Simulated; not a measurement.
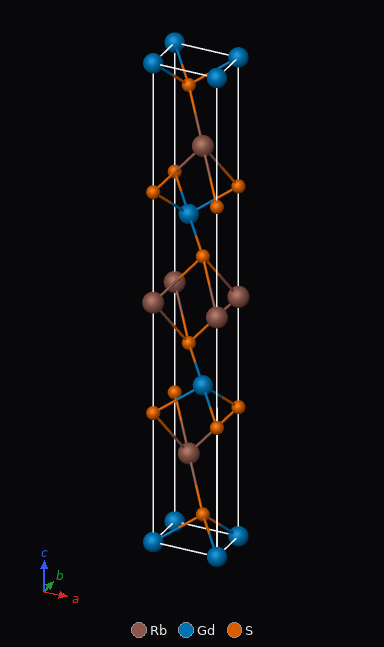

Ball-and-stick drawing of the structure, looking slightly off an axis. The conventional unit cell is outlined; an atom on or near a face, edge or corner is repeated at each equivalent position.

Question: What composition does the cell have?

Answer: RbGdS2. The cell holds 3 Rb, 3 Gd, 6 S, counting shared atoms by their share.

Question: What is the name of this structure type?

Answer: Α-NaFeO₂ type.

Question: How far does the bonding extend?

Answer: With all bonds counted the structure is a three-dimensional framework. Leaving out the bonds to Rb, what remains is GdS2 layers parallel to (001).

It derives from a structure type known for this compound. Earlier steps of the study, as a rule a relaxation of our own, may have changed the cell and positions, so they can lie some per cent off the listed ones. It was the input of a calculation with the program.

Time and hardware: a run of the LDA+U single point behind this (4 atoms in its input) took 5.7 min on 4 threads of Arm Neoverse V1, with a peak memory of 3.4 GiB. The host was shared, and the program was a development build.
